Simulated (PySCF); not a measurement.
Geometry relaxation, with input and output: H2O2 (charge +1)

H2O2, charge +1, multiplicity 2, computed with PBE0/def2-TZVP, UKS (PySCF 2.14.0).

The atoms were displaced at random from an optimised geometry. The geometry is that of the parent species in another charge or spin state. Figures and captions count atoms from 1; the log counts them from 0 in places.

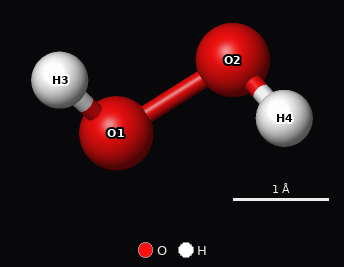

The starting structure (ball-and-stick view, seen at a tilt; atoms are numbered from 1 in the order of the input).

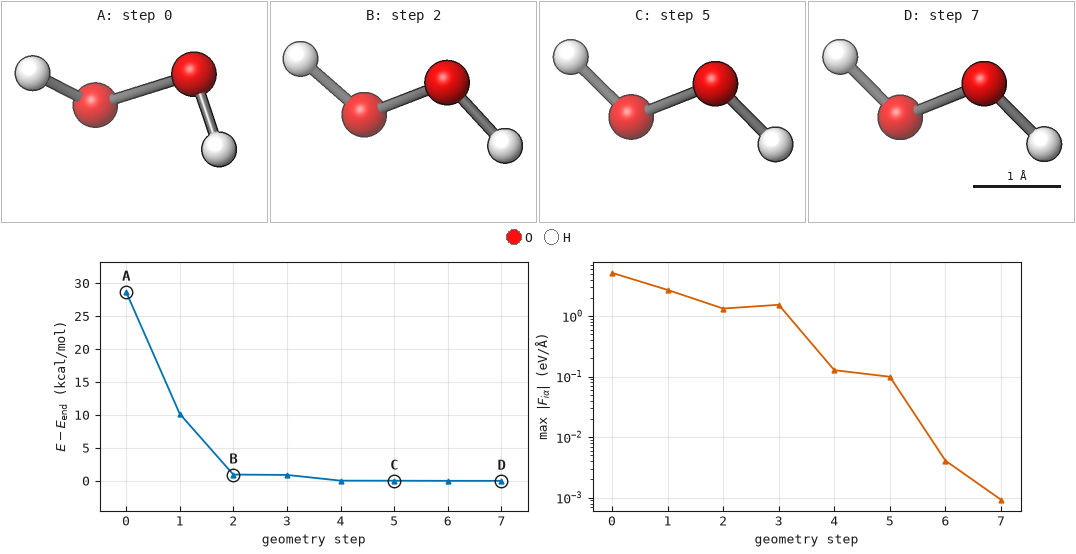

Frames of the relaxation (ball-and-stick view, seen at a tilt) above the curves, on which the letters mark them (steps are counted from 0).

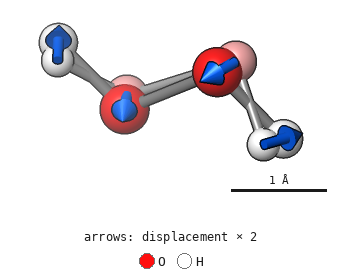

Start (faint) and end (solid) with the displacements as blue arrows, magnified 2 times (ball-and-stick view, seen at a tilt). The two geometries are laid on each other by the best rigid fit. The largest move after the best rigid fit is that of H4, 0.29 Å. By element the largest moves are H 0.29 Å, O 0.27 Å. Among the contacts that change: O1–O2 1.450 → 1.291 Å, O2–H4 0.951 → 0.995 Å, O1–H3 0.973 → 0.995 Å. Among the angles that change: O1–O2–H4 99.0° → 104.8°, O2–O1–H3 101.1° → 104.8°. Over 7 geometry steps the energy falls by 28.7 kcal/mol. The largest force component goes from 5.2 to 0.00092 eV/Å. (Atoms are counted from 1 in the order of the input.)

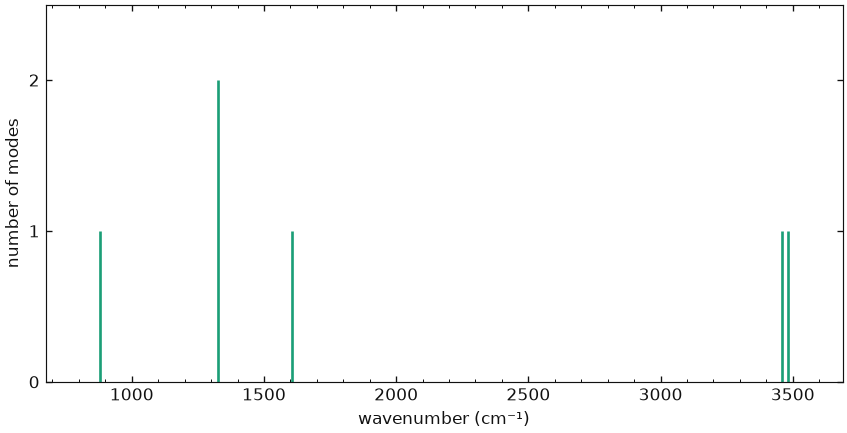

Harmonic vibrational wavenumbers from the force constants; neighbouring modes closer than 12 cm⁻¹ are counted in one stick. 6 modes from 882 to 3481 cm⁻¹, none imaginary.

These pictures come from the run below.

### The input (run.py)
```python
from pyscf import gto, dft, symm
from pyscf.hessian import thermo
from pyscf.geomopt.geometric_solver import kernel as optimise

molecule = gto.Mole()
molecule.atom = [
    ('O', (-0.488888, -0.561259, -0.012104)),
    ('O', (0.075546, 0.756851, 0.202961)),
    ('H', (0.169871, -1.122268, 0.432860)),
    ('H', (0.262503, 0.988645, -0.700461)),
]
molecule.verbose = 3
molecule.charge = 1
molecule.basis = 'def2-tzvp'
molecule.max_memory = 1860
molecule.spin = 1
molecule.build()

mf = dft.UKS(molecule)
mf.xc = 'pbe0'
mf.conv_tol = 1e-10
mf.grids.level = 4
mf = mf.newton()
converged, mol_eq = optimise(mf, maxsteps=80)
print('converged:', converged)
print(mol_eq.tostring())

mf.reset(mol_eq)
molecule = mol_eq
mf.kernel()
e_tot = mf.e_tot
print('E(%s) = %.9f' % ('PBE0', e_tot))
hess = mf.Hessian().kernel()
modes = thermo.harmonic_analysis(molecule, hess)
thermo.dump_normal_mode(molecule, modes)
symm.geom.TOLERANCE = 1e-3  # for the symmetry number
th = thermo.thermo(mf, modes['freq_au'], 298.15, 101325)
thermo.dump_thermo(molecule, th)
```

Command:
```bash
OMP_NUM_THREADS=1 python run.py
```

### What the program printed
```
#|     Arguments passed to driver run_optimizer():      |#
customengine              <pyscf.geomopt.geometric_solver.PySCFEngine object>
maxiter                   80
----------------------------------------------------------
Custom engine selected.
Bonds will be generated from interatomic distances less than 1.20 times sum of covalent radii
12 internal coordinates being used (instead of 12 Cartesians)
Internal coordinate system (atoms numbered from 1):
Distance 1-2
Distance 1-3
Distance 2-4
Angle 2-1-3
Angle 1-2-4
Dihedral 3-1-2-4
Translation-X 1-4
Translation-Y 1-4
Translation-Z 1-4
Rotation-A 1-4
Rotation-B 1-4
Rotation-C 1-4
<class 'geometric.internal.Distance'> : 3
<class 'geometric.internal.Angle'> : 2
<class 'geometric.internal.Dihedral'> : 1
<class 'geometric.internal.TranslationX'> : 1
<class 'geometric.internal.TranslationY'> : 1
<class 'geometric.internal.TranslationZ'> : 1
<class 'geometric.internal.RotationA'> : 1
<class 'geometric.internal.RotationB'> : 1
<class 'geometric.internal.RotationC'> : 1
> ===== Optimization Info: ====
> Job type: Energy minimization
> Maximum number of optimization cycles: 80
> Initial / maximum trust radius (Angstrom): 0.100 / 0.300
> Convergence Criteria:
> Will converge when all 5 criteria are reached:
>  |Delta-E| < 1.00e-06
>  RMS-Grad  < 3.00e-04
>  Max-Grad  < 4.50e-04
>  RMS-Disp  < 1.20e-03
>  Max-Disp  < 1.80e-03
> === End Optimization Info ===

Geometry optimization cycle 1
Cartesian coordinates (Angstrom)
 Atom        New coordinates             dX        dY        dZ
   O  -0.488888  -0.561259  -0.012104    0.000000  0.000000  0.000000
   O   0.075546   0.756851   0.202961   -0.000000  0.000000  0.000000
   H   0.169871  -1.122268   0.432860    0.000000  0.000000  0.000000
   H   0.262503   0.988645  -0.700461    0.000000  0.000000  0.000000

WARN: Mole.unit (angstrom) is changed to Bohr

WARN: HOMO -0.354741012746496 >= LUMO -0.354741012746496

converged SCF energy = -151.031789877068  <S^2> = 0.75455634  2S+1 = 2.0045512
--------------- SecondOrderUKS_Scanner gradients ---------------
         x                y                z
0 O    -0.0294282527    -0.0876210596     0.0191509376
1 O     0.0189455698     0.1007740964    -0.0310784583
2 H    -0.0021875376     0.0125309295    -0.0319317051
3 H     0.0126704669    -0.0256838877     0.0438589820
----------------------------------------------
cycle 1: E = -151.031789877  dE = -151.032  norm(grad) = 0.155935
Step    0 : Gradient = 7.797e-02/1.071e-01 (rms/max) Energy = -151.0317898771
Hessian Eigenvalues: 2.30000e-02 5.00000e-02 5.00000e-02 ... 3.82561e-01 5.27729e-01 5.74016e-01

Geometry optimization cycle 2
Cartesian coordinates (Angstrom)
 Atom        New coordinates             dX        dY        dZ
   O  -0.420618  -0.536166  -0.071270    0.068270  0.025093 -0.059166
   O   0.136368   0.673743   0.194733    0.060822 -0.083108 -0.008228
   H   0.114039  -1.135951   0.511924   -0.055832 -0.013683  0.079064
   H   0.189239   1.060341  -0.712127   -0.073264  0.071696 -0.011666
converged SCF energy = -151.06131248965  <S^2> = 0.75445125  2S+1 = 2.0044463
--------------- SecondOrderUKS_Scanner gradients ---------------
         x                y                z
0 O    -0.0320585187    -0.0406830202     0.0006311953
1 O     0.0062061824     0.0526652433     0.0100305555
2 H     0.0122879846     0.0030988913    -0.0138269099
3 H     0.0135646857    -0.0150805224     0.0031650248
----------------------------------------------
cycle 2: E = -151.06131249  dE = -0.0295226  norm(grad) = 0.0798075
Step    1 : Displace = 9.958e-02/1.033e-01 (rms/max) Trust = 1.000e-01 (=) Grad = 3.990e-02/5.397e-02 (rms/max) E (change) = -151.0613124896 (-2.952e-02) Quality = 1.092
Hessian Eigenvalues: 2.87549e-02 5.00000e-02 5.00000e-02 ... 2.53784e-01 5.32753e-01 5.95422e-01

Geometry optimization cycle 3
Cartesian coordinates (Angstrom)
 Atom        New coordinates             dX        dY        dZ
   O  -0.292218  -0.535047  -0.124980    0.128400  0.001119 -0.053710
   O   0.228754   0.589721   0.126180    0.092385 -0.084022 -0.068553
   H   0.001986  -1.149877   0.602002   -0.112053 -0.013927  0.090078
   H   0.080493   1.157142  -0.679939   -0.108746  0.096801  0.032188
converged SCF energy = -151.076022311163  <S^2> = 0.75427413  2S+1 = 2.0042696
--------------- SecondOrderUKS_Scanner gradients ---------------
         x                y                z
0 O     0.0089878308     0.0259163526     0.0104588866
1 O    -0.0169336284    -0.0236083066    -0.0060213732
2 H     0.0031567335    -0.0035123262    -0.0022238457
3 H     0.0047898528     0.0012048737    -0.0022129800
----------------------------------------------
cycle 3: E = -151.076022311  dE = -0.0147098  norm(grad) = 0.0424113
Step    2 : Displace = 1.438e-01/1.480e-01 (rms/max) Trust = 1.414e-01 (+) Grad = 2.121e-02/2.967e-02 (rms/max) E (change) = -151.0760223112 (-1.471e-02) Quality = 0.754
Hessian Eigenvalues: 3.25623e-02 5.00000e-02 5.00000e-02 ... 3.29485e-01 5.32753e-01 5.95002e-01

Geometry optimization cycle 4
Cartesian coordinates (Angstrom)
 Atom        New coordinates             dX        dY        dZ
   O  -0.236772  -0.580620  -0.167339    0.055446 -0.045573 -0.042358
   O   0.303897   0.595868   0.097897    0.075143  0.006147 -0.028283
   H  -0.061782  -1.130233   0.637893   -0.063767  0.019644  0.035891
   H   0.013640   1.176900  -0.645217   -0.066853  0.019758  0.034722
converged SCF energy = -151.076105538088  <S^2> = 0.75451828  2S+1 = 2.0045132
--------------- SecondOrderUKS_Scanner gradients ---------------
         x                y                z
0 O    -0.0061810525    -0.0293990525    -0.0000876926
1 O     0.0109915051     0.0298720158    -0.0048366868
2 H    -0.0049755348     0.0010331380    -0.0028225523
3 H     0.0001646259    -0.0015070347     0.0077472459
----------------------------------------------
cycle 4: E = -151.076105538  dE = -8.32269e-05  norm(grad) = 0.0451129
Step    3 : Displace = 7.941e-02/8.260e-02 (rms/max) Trust = 2.000e-01 (+) Grad = 2.256e-02/3.220e-02 (rms/max) E (change) = -151.0761055381 (-8.323e-05) Quality = 0.029
Hessian Eigenvalues: 4.18889e-02 5.00000e-02 5.00000e-02 ... 5.06949e-01 5.34992e-01 5.97559e-01

Geometry optimization cycle 5
Cartesian coordinates (Angstrom)
 Atom        New coordinates             dX        dY        dZ
   O  -0.261849  -0.556403  -0.157889   -0.025077  0.024217  0.009450
   O   0.275870   0.586127   0.116692   -0.028027 -0.009742  0.018796
   H  -0.032361  -1.126629   0.623248    0.029420  0.003604 -0.014646
   H   0.037331   1.158838  -0.658826    0.023691 -0.018062 -0.013609
converged SCF energy = -151.077489718701  <S^2> = 0.75441062  2S+1 = 2.0044058
--------------- SecondOrderUKS_Scanner gradients ---------------
         x                y                z
0 O    -0.0011237029    -0.0002966941    -0.0024855011
1 O     0.0014525974     0.0005499822     0.0016934785
2 H     0.0004395188     0.0018388267     0.0002877494
3 H    -0.0007684951    -0.0020922373     0.0005044114
----------------------------------------------
cycle 5: E = -151.077489719  dE = -0.00138418  norm(grad) = 0.0046571
Step    4 : Displace = 3.427e-02/3.641e-02 (rms/max) Trust = 3.970e-02 (-) Grad = 2.329e-03/2.744e-03 (rms/max) E (change) = -151.0774897187 (-1.384e-03) Quality = 1.017
Hessian Eigenvalues: 3.80228e-02 5.00000e-02 5.00000e-02 ... 5.30999e-01 5.40720e-01 5.91773e-01

Geometry optimization cycle 6
Cartesian coordinates (Angstrom)
 Atom        New coordinates             dX        dY        dZ
   O  -0.264804  -0.556277  -0.149263   -0.002955  0.000126  0.008626
   O   0.268079   0.588927   0.114089   -0.007791  0.002800 -0.002603
   H  -0.029597  -1.138991   0.622604    0.002764 -0.012362 -0.000644
   H   0.045317   1.168280  -0.664211    0.007986  0.009442 -0.005384
converged SCF energy = -151.077506805231  <S^2> = 0.75440752  2S+1 = 2.0044027
--------------- SecondOrderUKS_Scanner gradients ---------------
         x                y                z
0 O     0.0006003632    -0.0000323816     0.0019349848
1 O    -0.0012520635     0.0000868062    -0.0015093995
2 H    -0.0001904925    -0.0013409034    -0.0003416703
3 H     0.0008423562     0.0012866398    -0.0000840747
----------------------------------------------
cycle 6: E = -151.077506805  dE = -1.70865e-05  norm(grad) = 0.00350461
Step    5 : Displace = 1.118e-02/1.318e-02 (rms/max) Trust = 5.615e-02 (+) Grad = 1.752e-03/2.026e-03 (rms/max) E (change) = -151.0775068052 (-1.709e-05) Quality = 0.218
Hessian Eigenvalues: 4.38055e-02 5.00000e-02 5.00000e-02 ... 5.33497e-01 5.60366e-01 5.96998e-01

Geometry optimization cycle 7
Cartesian coordinates (Angstrom)
 Atom        New coordinates             dX        dY        dZ
   O  -0.262526  -0.556472  -0.153334    0.002279 -0.000195 -0.004072
   O   0.272084   0.587505   0.114933    0.004005 -0.001422  0.000844
   H  -0.031672  -1.133632   0.623300   -0.002076  0.005360  0.000696
   H   0.041104   1.164533  -0.661676   -0.004213 -0.003747  0.002535
converged SCF energy = -151.0775339389  <S^2> = 0.75440829  2S+1 = 2.0044034
--------------- SecondOrderUKS_Scanner gradients ---------------
         x                y                z
0 O     0.0000351589     0.0000247575     0.0000423803
1 O    -0.0000353217     0.0000200032    -0.0000794152
2 H    -0.0000163376    -0.0000104086    -0.0000185293
3 H     0.0000164987    -0.0000343554     0.0000555673
----------------------------------------------
cycle 7: E = -151.077533939  dE = -2.71337e-05  norm(grad) = 0.00012984
Step    6 : Displace = 5.290e-03/6.072e-03 (rms/max) Trust = 5.588e-03 (-) Grad = 6.492e-05/8.919e-05 (rms/max) E (change) = -151.0775339389 (-2.713e-05) Quality = 1.008
Hessian Eigenvalues: 4.39815e-02 5.00000e-02 5.00000e-02 ... 5.33487e-01 5.59529e-01 6.00505e-01

Geometry optimization cycle 8
Cartesian coordinates (Angstrom)
 Atom        New coordinates             dX        dY        dZ
   O  -0.262638  -0.556506  -0.153346   -0.000113 -0.000034 -0.000012
   O   0.272101   0.587455   0.114941    0.000016 -0.000050  0.000008
   H  -0.031608  -1.133568   0.623321    0.000064  0.000064  0.000021
   H   0.041137   1.164553  -0.661693    0.000032  0.000020 -0.000017
converged SCF energy = -151.077533949233  <S^2> = 0.75440859  2S+1 = 2.0044037
--------------- SecondOrderUKS_Scanner gradients ---------------
         x                y                z
0 O    -0.0000015509    -0.0000080897     0.0000019896
1 O    -0.0000076722     0.0000113090    -0.0000175532
2 H     0.0000014432     0.0000054728    -0.0000024096
3 H     0.0000077810    -0.0000086912     0.0000179724
----------------------------------------------
cycle 8: E = -151.077533949  dE = -1.03329e-08  norm(grad) = 3.2613e-05
Step    7 : Displace = 7.343e-05/9.462e-05 (rms/max) Trust = 7.903e-03 (+) Grad = 1.631e-05/2.225e-05 (rms/max) E (change) = -151.0775339492 (-1.033e-08) Quality = 1.014
Hessian Eigenvalues: 4.39815e-02 5.00000e-02 5.00000e-02 ... 5.33487e-01 5.59529e-01 6.00505e-01
Converged! =D

converged: True
O          -0.26263836       -0.55650582       -0.15334639
O           0.27210070        0.58745512        0.11494145
H          -0.03160818       -1.13356768        0.62332086
H           0.04113653        1.16455281       -0.66169301

WARN: HOMO -0.299414672513514 >= LUMO -0.299414672513493

converged SCF energy = -151.077533949233  <S^2> = 0.75440852  2S+1 = 2.0044037
E(PBE0) = -151.077533949
Mode                                 0                   1                   2
Irrep
Freq [cm^-1]                      881.6971           1321.5434           1327.4796
Reduced mass [au]                   1.0673             14.3209              1.0673
Force const [Dyne/A]                0.4888             14.7361              1.1081
Char temp [K]                    1268.5659           1901.4068           1909.9476
Normal mode                   x     y     z       x     y     z       x     y     z
       0   O                 0.04 -0.01 -0.02    0.08  0.15  0.04    0.02  0.03  0.02
       1   O                 0.04 -0.01 -0.02   -0.08 -0.15 -0.04    0.02  0.03  0.02
       2   H                -0.57  0.19  0.32   -0.03 -0.01 -0.05   -0.34 -0.52 -0.29
       3   H                -0.57  0.19  0.32    0.03  0.00  0.05   -0.34 -0.52 -0.29
Mode                                 3                   4                   5
Irrep
Freq [cm^-1]                     1605.1125           3460.3518           3480.5927
Reduced mass [au]                   1.1742              1.0673              1.0729
Force const [Dyne/A]                1.7824              7.5295              7.6582
Char temp [K]                    2309.3995           4978.6758           5007.7980
Normal mode                   x     y     z       x     y     z       x     y     z
       0   O                -0.02  0.03 -0.06    0.01 -0.03  0.03   -0.01  0.03 -0.03
       1   O                 0.02 -0.03  0.06    0.01 -0.02  0.03    0.01 -0.03  0.03
       2   H                 0.30  0.54  0.21   -0.16  0.40 -0.54    0.16 -0.38  0.53
       3   H                -0.30 -0.54 -0.21   -0.16  0.40 -0.53   -0.17  0.39 -0.54
temperature 298.1500 [K]
pressure 101325.00 [Pa]
Rotational constants [GHz] 308.85974 33.26576 30.03124
Symmetry number 2
Zero-point energy (ZPE) 0.02751 [Eh]   72235.169 [J/mol]
                           tot       elec      trans        rot        vib
Entropy [J/mol/K]       227.213      5.763    152.731     67.853      0.866
Cv [J/mol/K]             28.500      0.000     12.472     12.472      3.557
Cp [J/mol/K]             36.815      0.000     20.786     12.472      3.557
Internal energy [J/mol]                      3718.434   3718.434  72448.558
Internal energy [Eh]   -151.04711  -151.07753
Enthalpy [J/mol]                             6197.391   3718.434  72448.558
Enthalpy [Eh]          -151.04616
Gibbs free energy [J/mol]                  -39339.247 -16511.963  72190.338
Gibbs free energy [Eh] -151.07197
```

### Trajectory as extended XYZ (Å, eV, eV/Å), 8 frames, from step=0 to step=7
```
4
Properties=species:S:1:pos:R:3:forces:R:3 step=0 energy=-4109.78437
O    -0.4889   -0.5613   -0.0121    1.5133   4.5057  -0.9848
O     0.0755    0.7569    0.2030   -0.9742  -5.1820   1.5981
H     0.1699   -1.1223    0.4329    0.1125  -0.6444   1.6420
H     0.2625    0.9886   -0.7005   -0.6515   1.3207  -2.2553
4
Properties=species:S:1:pos:R:3:forces:R:3 step=1 energy=-4110.58772
O    -0.4206   -0.5362   -0.0713    1.6485   2.0920  -0.0325
O     0.1364    0.6737    0.1947   -0.3191  -2.7082  -0.5158
H     0.1140   -1.1360    0.5119   -0.6319  -0.1594   0.7110
H     0.1892    1.0603   -0.7121   -0.6975   0.7755  -0.1628
4
Properties=species:S:1:pos:R:3:forces:R:3 step=2 energy=-4110.98800
O    -0.2922   -0.5350   -0.1250   -0.4622  -1.3327  -0.5378
O     0.2288    0.5897    0.1262    0.8708   1.2140   0.3096
H     0.0020   -1.1499    0.6020   -0.1623   0.1806   0.1144
H     0.0805    1.1571   -0.6799   -0.2463  -0.0620   0.1138
4
Properties=species:S:1:pos:R:3:forces:R:3 step=3 energy=-4110.99026
O    -0.2368   -0.5806   -0.1673    0.3178   1.5118   0.0045
O     0.3039    0.5959    0.0979   -0.5652  -1.5361   0.2487
H    -0.0618   -1.1302    0.6379    0.2559  -0.0531   0.1451
H     0.0136    1.1769   -0.6452   -0.0085   0.0775  -0.3984
4
Properties=species:S:1:pos:R:3:forces:R:3 step=4 energy=-4111.02793
O    -0.2618   -0.5564   -0.1579    0.0578   0.0153   0.1278
O     0.2759    0.5861    0.1167   -0.0747  -0.0283  -0.0871
H    -0.0324   -1.1266    0.6232   -0.0226  -0.0946  -0.0148
H     0.0373    1.1588   -0.6588    0.0395   0.1076  -0.0259
4
Properties=species:S:1:pos:R:3:forces:R:3 step=5 energy=-4111.02839
O    -0.2648   -0.5563   -0.1493   -0.0309   0.0017  -0.0995
O     0.2681    0.5889    0.1141    0.0644  -0.0045   0.0776
H    -0.0296   -1.1390    0.6226    0.0098   0.0690   0.0176
H     0.0453    1.1683   -0.6642   -0.0433  -0.0662   0.0043
4
Properties=species:S:1:pos:R:3:forces:R:3 step=6 energy=-4111.02913
O    -0.2625   -0.5565   -0.1533   -0.0018  -0.0013  -0.0022
O     0.2721    0.5875    0.1149    0.0018  -0.0010   0.0041
H    -0.0317   -1.1336    0.6233    0.0008   0.0005   0.0010
H     0.0411    1.1645   -0.6617   -0.0008   0.0018  -0.0029
4
Properties=species:S:1:pos:R:3:forces:R:3 step=7 energy=-4111.02913
O    -0.2626   -0.5565   -0.1533    0.0001   0.0004  -0.0001
O     0.2721    0.5875    0.1149    0.0004  -0.0006   0.0009
H    -0.0316   -1.1336    0.6233   -0.0001  -0.0003   0.0001
H     0.0411    1.1646   -0.6617   -0.0004   0.0004  -0.0009
```

### Summary

- outcome: converged
- total energy: −151.077534 hartree
- basis functions: 74
- ⟨S²⟩: 0.754
- zero-point energy: 0.027513 hartree
- wavenumbers, lowest and highest: 882 and 3481 cm⁻¹
- hardware: 1 thread of Arm Neoverse V1, 24 GiB of memory available, shared host
- wall time: 4.6 min
- peak memory: 1.2 GiB
